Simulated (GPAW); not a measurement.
# Settings that the conductance of a C chain with an O atom bridging one bond needs, part 2 of 4

Wanted: a convergence study of zero-bias transport through a C chain with an O atom bridging one bond, with run times.

GPAW 26.7.0; GPAW LCAO, PAW setups; Landauer transmission from Green's functions with principal layers (ASE), zero bias.

So far, transmission at the Fermi level (one spin): step 2 (the reference run) 0.441; step 3 (9 atoms, SCF mesh 1×1×7) 0.441; step 4 (11 atoms, SCF mesh 1×1×6) 0.437.

### 5. Lead periods between scatterer and principal layer, 17 atoms: buffer = 4

System of this step: C chain with an O atom bridging one bond. The cell holds 17 atoms: 16 C and 1 O. Its edges and angles: a = 9.000 Å, b = 9.000 Å, c = 20.680 Å, α = 90.0°, β = 90.0°, γ = 90.0°. Regions: left lead, 8 atoms (8 C); channel, 1 atom (1 O); right lead, 8 atoms (8 C). Vacuum lies along a and b. The structure is stacked along c, and the current runs across the ab planes.

run.py reads:

```python
import json
import numpy as np
from ase import Atoms
from ase.transport.calculators import TransportCalculator
from gpaw import GPAW, FermiDirac
from gpaw.lcao.tools import get_lcao_hamiltonian
from scipy.linalg import eigh

# The junction with lead layers at both ends, along the third cell vector
device = Atoms(
    ['C', 'C', 'C', 'C', 'C', 'C', 'C', 'C', 'O', 'C', 'C', 'C', 'C', 'C', 'C', 'C', 'C'],
    positions=[
        [4.50000, 4.50000, 0.64000],
        [4.50000, 4.50000, 1.92000],
        [4.50000, 4.50000, 3.20000],
        [4.50000, 4.50000, 4.48000],
        [4.50000, 4.50000, 5.76000],
        [4.50000, 4.50000, 7.04000],
        [4.50000, 4.50000, 8.32000],
        [4.50000, 4.50000, 9.60000],
        [5.40613, 4.50000, 10.34000],
        [4.50000, 4.50000, 11.08000],
        [4.50000, 4.50000, 12.36000],
        [4.50000, 4.50000, 13.64000],
        [4.50000, 4.50000, 14.92000],
        [4.50000, 4.50000, 16.20000],
        [4.50000, 4.50000, 17.48000],
        [4.50000, 4.50000, 18.76000],
        [4.50000, 4.50000, 20.04000]],
    cell=[[9.0, 0.0, 0.0], [0.0, 9.0, 0.0], [0.0, 0.0, 20.68]],
    pbc=True)

# One principal layer of the lead: the first 4 atoms of the device
lead = Atoms(
    ['C', 'C', 'C', 'C'],
    positions=[
        [4.50000, 4.50000, 0.64000],
        [4.50000, 4.50000, 1.92000],
        [4.50000, 4.50000, 3.20000],
        [4.50000, 4.50000, 4.48000]],
    cell=[[9.0, 0.0, 0.0], [0.0, 9.0, 0.0], [0.0, 0.0, 5.12]],
    pbc=True)

settings = dict(mode='lcao', basis='dzp', xc='PBE', h=0.18,
                occupations=FermiDirac(0.1), maxiter=250,
                mixer=dict(beta=0.1, nmaxold=8, weight=100.0),
                convergence=dict(density=0.0001))
energies = np.arange(-2, 2 + 1e-9, 0.05)
eta = 0.0001
n1, n2 = 1, 1
# k and -k transmit alike, so half of the mesh across the current serves
mesh = [(i, j) for i in range(n1) for j in range(n2) if (i, j) <= (-i % n1, -j % n2)]
weights = np.array([1 if (i, j) == (-i % n1, -j % n2) else 2 for i, j in mesh]) / (n1 * n2)

# [... helper functions left out ...]
fermi_lead = ground_state(lead, (1, 1, 22), 'lead.txt')
fermi_device = ground_state(device, (1, 1, 4), 'device.txt')
# [... loop over the mesh left out, but for ...]
        # Shift the lead onto the potential of the device's first layer
        shift = ((H[:, 0, 0] - H0[:, 0, 0]) / S0[0, 0]).real.mean()
# [...]
kT = 8.617333e-5 * 200
bias = [0.1, 0.2, 0.5, 1.0, 1.5, 2.0]
# [... integrals and printing left out ...]
```

The run is started by

```
OMP_NUM_THREADS=1 OPENBLAS_NUM_THREADS=1 python run.py
```

The log of the run:

```text
basis functions: device 221, principal layer 52
Fermi level: lead -4.2220 eV, device -3.9040 eV; lead shifted by -0.0198 eV
largest coupling past the next layer 1.00e-04 eV, largest misfit of the first layer 0.061 eV
  E-E_F (eV)   T (one spin)  [channel counts left out]
    -2.000    6.4974e-01
    -1.950    6.4648e-01
    -1.900    6.4321e-01
[...]
1.950    4.4062e-01
     2.000    4.4806e-01
conductance at 200 K: 0.4402 G0 a cell; thermopower 1.412 uV/K
current from the zero-bias T(E) at 0.1 V: 3.4109 uA
current from the zero-bias T(E) at 0.2 V: 6.8233 uA
current from the zero-bias T(E) at 0.5 V: 17.083 uA
current from the zero-bias T(E) at 1.0 V: 34.336 uA
current from the zero-bias T(E) at 1.5 V: 51.905 uA
current from the zero-bias T(E) at 2.0 V: 69.901 uA
```

Run time: 34 s. Hardware: 1 thread of Arm Neoverse V2, shared host; peak memory 0.93 GiB.

One spin. Table of transmission, zone mean by energy, zero at the Fermi level:

```csv
energy (eV),"transmission, zone mean"
-2.0000,0.650
-1.7500,0.633
-1.5000,0.616
-1.2500,0.595
-1.0000,0.571
-0.7500,0.542
-0.5000,0.509
-0.2500,0.474
0.0000,0.440
0.2500,0.411
0.5000,0.389
0.7500,0.375
1.0000,0.371
1.2500,0.376
1.5000,0.390
1.7500,0.415
2.0000,0.448
```

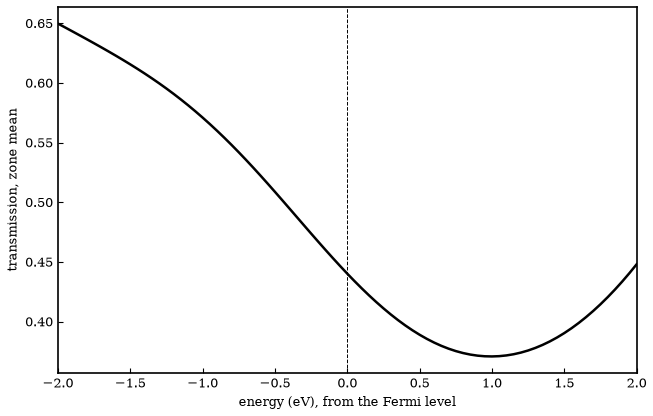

Transmission, zone mean, plotted against energy.

The conductance equals that of the base run to 0.2 %. Couplings past the next layer reach 1.0e-4 eV, small enough to drop; the matrix elements of the cell's first layer differ from the bulk lead's by up to 0.061 eV. That layer keeps its own values in the calculation, and only beyond it is the lead taken as perfect.

### 6. Varying the lead periods between scatterer and principal layer, 21 atoms: buffer = 6

System of this step: C chain with an O atom bridging one bond. The cell holds 21 atoms: 20 C and 1 O. Its edges and angles: a = 9.000 Å, b = 9.000 Å, c = 25.800 Å, α = 90.0°, β = 90.0°, γ = 90.0°. Regions: left lead, 10 atoms (10 C); channel, 1 atom (1 O); right lead, 10 atoms (10 C). Vacuum lies along a and b. The structure is stacked along c, and the current runs across the ab planes.

run.py, as its differences from that of step 5:

```diff
@@ -10,3 +10,3 @@
 device = Atoms(
-    ['C', 'C', 'C', 'C', 'C', 'C', 'C', 'C', 'O', 'C', 'C', 'C', 'C', 'C', 'C', 'C', 'C'],
+    ['C', 'C', 'C', 'C', 'C', 'C', 'C', 'C', 'C', 'C', 'O', 'C', 'C', 'C', 'C', 'C', 'C', 'C', 'C', 'C', 'C'],
     positions=[
@@ -20,5 +20,5 @@
         [4.50000, 4.50000, 9.60000],
-        [5.40613, 4.50000, 10.34000],
-        [4.50000, 4.50000, 11.08000],
-        [4.50000, 4.50000, 12.36000],
+        [4.50000, 4.50000, 10.88000],
+        [4.50000, 4.50000, 12.16000],
+        [5.40613, 4.50000, 12.90000],
         [4.50000, 4.50000, 13.64000],
@@ -28,4 +28,8 @@
         [4.50000, 4.50000, 18.76000],
-        [4.50000, 4.50000, 20.04000]],
-    cell=[[9.0, 0.0, 0.0], [0.0, 9.0, 0.0], [0.0, 0.0, 20.68]],
+        [4.50000, 4.50000, 20.04000],
+        [4.50000, 4.50000, 21.32000],
+        [4.50000, 4.50000, 22.60000],
+        [4.50000, 4.50000, 23.88000],
+        [4.50000, 4.50000, 25.16000]],
+    cell=[[9.0, 0.0, 0.0], [0.0, 9.0, 0.0], [0.0, 0.0, 25.8]],
     pbc=True)
@@ -56,3 +60,3 @@
 fermi_lead = ground_state(lead, (1, 1, 22), 'lead.txt')
-fermi_device = ground_state(device, (1, 1, 4), 'device.txt')
+fermi_device = ground_state(device, (1, 1, 3), 'device.txt')
 # [... loop over the mesh left out, but for ...]
```

The log of the run:

```text
basis functions: device 273, principal layer 52
Fermi level: lead -4.2220 eV, device -3.9747 eV; lead shifted by -0.0029 eV
largest coupling past the next layer 1.00e-04 eV, largest misfit of the first layer 0.035 eV
  E-E_F (eV)   T (one spin)  [channel counts left out]
    -2.000    6.4818e-01
    -1.950    6.4447e-01
    -1.900    6.4069e-01
[...]
1.950    4.3820e-01
     2.000    4.4535e-01
conductance at 200 K: 0.44185 G0 a cell; thermopower 1.382 uV/K
current from the zero-bias T(E) at 0.1 V: 3.4238 uA
current from the zero-bias T(E) at 0.2 V: 6.8493 uA
current from the zero-bias T(E) at 0.5 V: 17.148 uA
current from the zero-bias T(E) at 1.0 V: 34.465 uA
current from the zero-bias T(E) at 1.5 V: 52.081 uA
current from the zero-bias T(E) at 2.0 V: 70.084 uA
```

Wall time 39 s (1 thread); peak memory 1.1 GiB.

One spin. Table of transmission, zone mean by energy, zero at the Fermi level:

```csv
energy (eV),"transmission, zone mean"
-2.000,0.648
-1.800,0.633
-1.600,0.617
-1.400,0.602
-1.200,0.585
-1.000,0.567
-0.800,0.546
-0.600,0.522
-0.400,0.495
-0.200,0.468
0.000,0.442
0.200,0.419
0.400,0.400
0.600,0.386
0.800,0.377
1.000,0.374
1.200,0.377
1.400,0.385
1.600,0.399
1.800,0.419
2.000,0.445
```

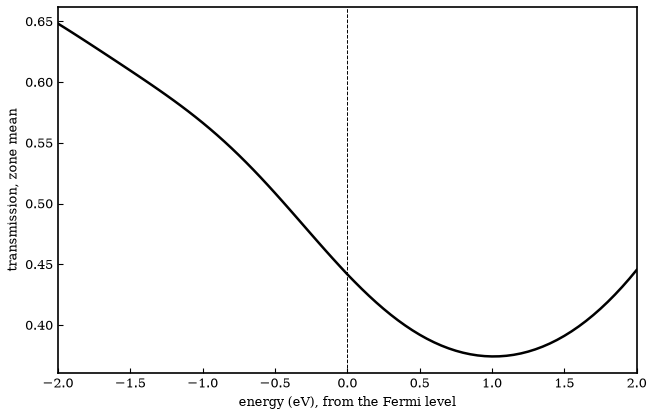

Transmission, zone mean, plotted against energy.

The conductance, 0.442 G₀, lies 0.3 % above that of the base run. Couplings past the next layer reach 1.0e-4 eV, small enough to drop; the matrix elements of the cell's first layer differ from the bulk lead's by up to 0.035 eV. That layer keeps its own values in the calculation, and only beyond it is the lead taken as perfect.

### 7. Convergence in the lead periods between scatterer and principal layer

The runs and the base run on one axis.

This step: convergence of the conductance (GPAW 26.7.0).

The conductance by lead periods between scatterer and principal layer:

```csv
lead periods between scatterer and principal layer,conductance (G₀)
0.00,0.441
1.00,0.437
2.00,0.441
4.00,0.440
6.00,0.442
```

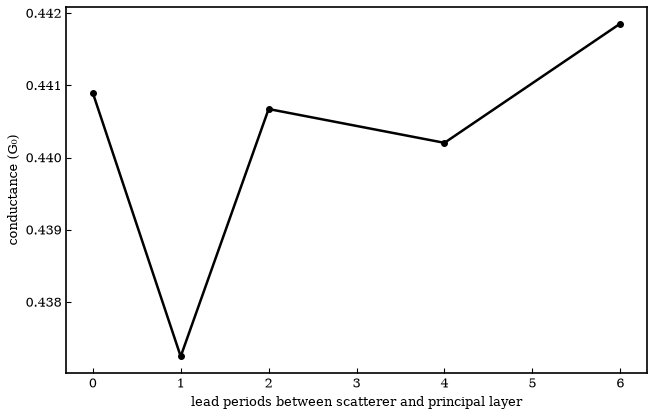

Conductance against lead periods between scatterer and principal layer.

### 8. Varying the energy step: de = 0.2

The thermal integrals interpolate T(E), so the step must resolve what lies within a few kT of the Fermi level.

This step: GPAW LCAO, PAW setups; Landauer transmission from Green's functions with principal layers (ASE), zero bias (GPAW 26.7.0).

System of this step: C chain with an O atom bridging one bond. The cell holds 13 atoms: 12 C and 1 O. Its edges and angles: a = 9.000 Å, b = 9.000 Å, c = 15.560 Å, α = 90.0°, β = 90.0°, γ = 90.0°. Regions: left lead, 6 atoms (6 C); channel, 1 atom (1 O); right lead, 6 atoms (6 C). Vacuum lies along a and b. The structure is stacked along c, and the current runs across the ab planes.

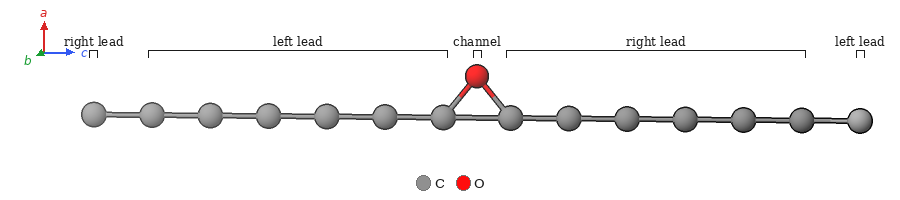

The cell of this step (carbon grey, oxygen red). Some periodic images of atoms are drawn too.

run.py, as its differences from that of step 6:

```diff
@@ -10,3 +10,3 @@
 device = Atoms(
-    ['C', 'C', 'C', 'C', 'C', 'C', 'C', 'C', 'C', 'C', 'O', 'C', 'C', 'C', 'C', 'C', 'C', 'C', 'C', 'C', 'C'],
+    ['C', 'C', 'C', 'C', 'C', 'C', 'O', 'C', 'C', 'C', 'C', 'C', 'C'],
     positions=[
@@ -18,18 +18,10 @@
         [4.50000, 4.50000, 7.04000],
-        [4.50000, 4.50000, 8.32000],
-        [4.50000, 4.50000, 9.60000],
-        [4.50000, 4.50000, 10.88000],
-        [4.50000, 4.50000, 12.16000],
-        [5.40613, 4.50000, 12.90000],
+        [5.40613, 4.50000, 7.78000],
+        [4.50000, 4.50000, 8.52000],
+        [4.50000, 4.50000, 9.80000],
+        [4.50000, 4.50000, 11.08000],
+        [4.50000, 4.50000, 12.36000],
         [4.50000, 4.50000, 13.64000],
-        [4.50000, 4.50000, 14.92000],
-        [4.50000, 4.50000, 16.20000],
-        [4.50000, 4.50000, 17.48000],
-        [4.50000, 4.50000, 18.76000],
-        [4.50000, 4.50000, 20.04000],
-        [4.50000, 4.50000, 21.32000],
-        [4.50000, 4.50000, 22.60000],
-        [4.50000, 4.50000, 23.88000],
-        [4.50000, 4.50000, 25.16000]],
-    cell=[[9.0, 0.0, 0.0], [0.0, 9.0, 0.0], [0.0, 0.0, 25.8]],
+        [4.50000, 4.50000, 14.92000]],
+    cell=[[9.0, 0.0, 0.0], [0.0, 9.0, 0.0], [0.0, 0.0, 15.56]],
     pbc=True)
@@ -51,3 +43,3 @@
                 convergence=dict(density=0.0001))
-energies = np.arange(-2, 2 + 1e-9, 0.05)
+energies = np.arange(-2, 2 + 1e-9, 0.2)
 eta = 0.0001
@@ -60,3 +52,3 @@
 fermi_lead = ground_state(lead, (1, 1, 22), 'lead.txt')
-fermi_device = ground_state(device, (1, 1, 3), 'device.txt')
+fermi_device = ground_state(device, (1, 1, 5), 'device.txt')
 # [... loop over the mesh left out, but for ...]
```

The log of the run:

```text
basis functions: device 169, principal layer 52
Fermi level: lead -4.2220 eV, device -3.7966 eV; lead shifted by -0.0452 eV
largest coupling past the next layer 1.00e-04 eV, largest misfit of the first layer 0.140 eV
  E-E_F (eV)   T (one spin)  [channel counts left out]
    -2.000    6.5847e-01
    -1.800    6.4701e-01
    -1.600    6.3357e-01
    -1.400    6.1756e-01
    -1.200    5.9857e-01
    -1.000    5.7648e-01
    -0.800    5.5154e-01
    -0.600    5.2439e-01
    -0.400    4.9601e-01
    -0.200    4.6763e-01
    -0.000    4.4061e-01
     0.200    4.1631e-01
     0.400    3.9589e-01
     0.600    3.8032e-01
     0.800    3.7036e-01
     1.000    3.6651e-01
     1.200    3.6909e-01
     1.400    3.7827e-01
     1.600    3.9408e-01
     1.800    4.1643e-01
     2.000    4.4509e-01
conductance at 200 K: 0.44071 G0 a cell; thermopower 1.42 uV/K
current from the zero-bias T(E) at 0.1 V: 3.415 uA
current from the zero-bias T(E) at 0.2 V: 6.8316 uA
current from the zero-bias T(E) at 0.5 V: 17.102 uA
current from the zero-bias T(E) at 1.0 V: 34.365 uA
current from the zero-bias T(E) at 1.5 V: 51.937 uA
current from the zero-bias T(E) at 2.0 V: 69.948 uA
```

Run time: 23 s. Hardware: 1 thread; peak memory 0.75 GiB.

This step gave:

* conductance: 0.4407 G₀
* largest misfit of the first principal layer: 0.1403 eV
* shift that aligns the lead: -0.04518 eV
* basis functions of the junction: 169
* transmission at the Fermi level (one spin): 0.4406

One spin. Table of transmission, zone mean by energy, zero at the Fermi level:

```csv
energy (eV),"transmission, zone mean"
-2.00,0.658
-1.80,0.647
-1.60,0.634
-1.40,0.618
-1.20,0.599
-1.00,0.576
-0.80,0.552
-0.60,0.524
-0.40,0.496
-0.20,0.468
0.00,0.441
0.20,0.416
0.40,0.396
0.60,0.380
0.80,0.370
1.00,0.367
1.20,0.369
1.40,0.378
1.60,0.394
1.80,0.416
2.00,0.445
```

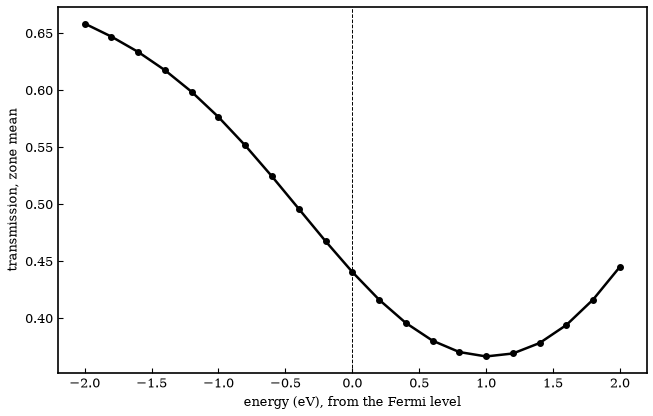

Transmission, zone mean against energy.

Not self-consistent under bias; the bias window is split evenly. The current through one cell, from the zero-bias transmission by bias:

```csv
bias (V),"current through one cell, from the zero-bias transmission (μA)"
0.100,3.41
0.200,6.83
0.500,17.1
1.000,34.4
1.500,51.9
2.000,69.9
```

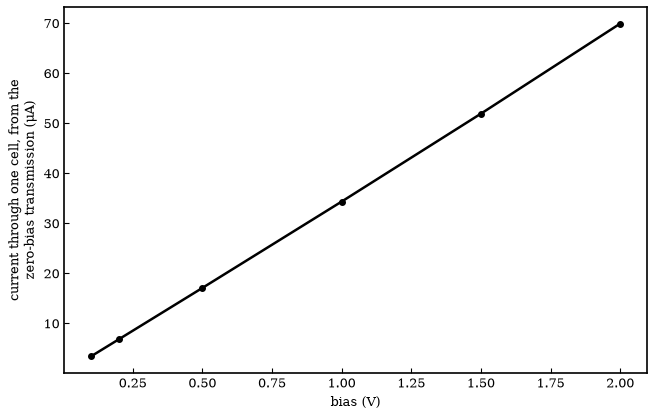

Current through one cell, from the zero-bias transmission against bias.

The conductance equals that of the base run to 0.2 %.

### 9. Varying the energy step: de = 0.1

run.py, as its differences from that of step 8:

```diff
@@ -43,3 +43,3 @@
                 convergence=dict(density=0.0001))
-energies = np.arange(-2, 2 + 1e-9, 0.2)
+energies = np.arange(-2, 2 + 1e-9, 0.1)
 eta = 0.0001
```

The log of the run:

```text
basis functions: device 169, principal layer 52
Fermi level: lead -4.2220 eV, device -3.7966 eV; lead shifted by -0.0452 eV
largest coupling past the next layer 1.00e-04 eV, largest misfit of the first layer 0.140 eV
  E-E_F (eV)   T (one spin)  [channel counts left out]
    -2.000    6.5847e-01
    -1.900    6.5295e-01
    -1.800    6.4701e-01
    -1.700    6.4058e-01
    -1.600    6.3357e-01
    -1.500    6.2592e-01
    -1.400    6.1756e-01
    -1.300    6.0845e-01
    -1.200    5.9857e-01
    -1.100    5.8790e-01
    -1.000    5.7648e-01
    -0.900    5.6434e-01
    -0.800    5.5154e-01
    -0.700    5.3819e-01
    -0.600    5.2439e-01
    -0.500    5.1028e-01
[...]
1.300    3.7285e-01
     1.400    3.7827e-01
     1.500    3.8535e-01
     1.600    3.9408e-01
     1.700    4.0445e-01
     1.800    4.1643e-01
     1.900    4.2999e-01
     2.000    4.4509e-01
conductance at 200 K: 0.44067 G0 a cell; thermopower 1.431 uV/K
current from the zero-bias T(E) at 0.1 V: 3.4146 uA
current from the zero-bias T(E) at 0.2 V: 6.8305 uA
current from the zero-bias T(E) at 0.5 V: 17.099 uA
current from the zero-bias T(E) at 1.0 V: 34.359 uA
current from the zero-bias T(E) at 1.5 V: 51.928 uA
current from the zero-bias T(E) at 2.0 V: 69.936 uA
```

Wall time 23 s (1 thread); peak memory 0.75 GiB.

One spin. Table of transmission, zone mean by energy, zero at the Fermi level:

```csv
energy (eV),"transmission, zone mean"
-2.00,0.658
-1.80,0.647
-1.50,0.626
-1.30,0.608
-1.10,0.588
-0.80,0.552
-0.60,0.524
-0.40,0.496
-0.10,0.454
0.00,0.441
0.10,0.428
0.40,0.396
0.60,0.380
0.80,0.370
1.10,0.367
1.30,0.373
1.50,0.385
1.80,0.416
2.00,0.445
```

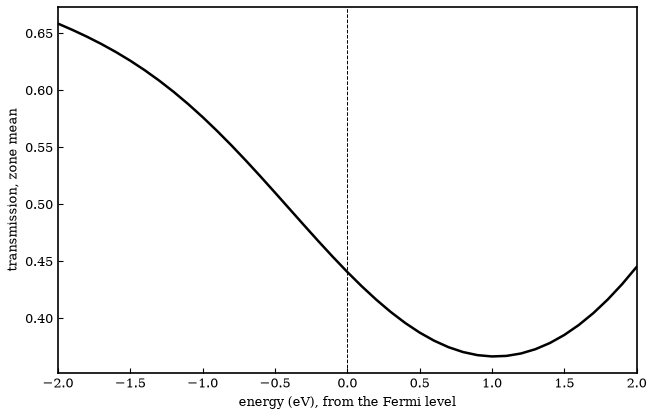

Transmission, zone mean against energy.

Not self-consistent under bias; the bias window is split evenly. Current through one cell, from the zero-bias transmission against bias:

```csv
bias (V),"current through one cell, from the zero-bias transmission (μA)"
0.100,3.41
0.200,6.83
0.500,17.1
1.000,34.4
1.500,51.9
2.000,69.9
```

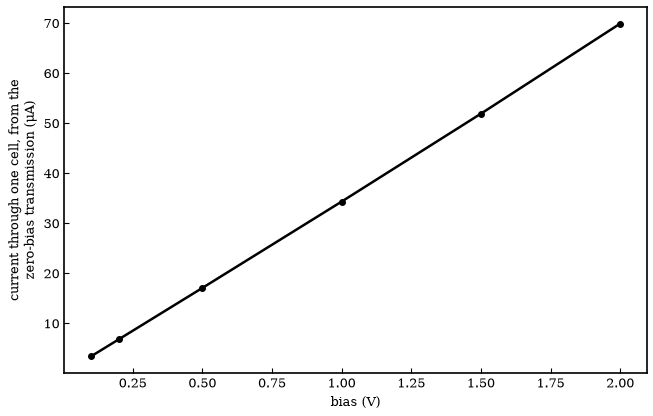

Current through one cell, from the zero-bias transmission against bias.

The conductance equals that of the base run to 0.2 %.

(Part 2 of 4 ends here.)

[Logs are printed without paths, hosts, clocks, repeated set-up lines and the standing remarks that a program may print on its own settings, such as how far it seeks lower states.]

[Hosts, paths, dates, database ids (printed as entryN), source tags and the programs' standing remarks are cut or masked in the printed files.]
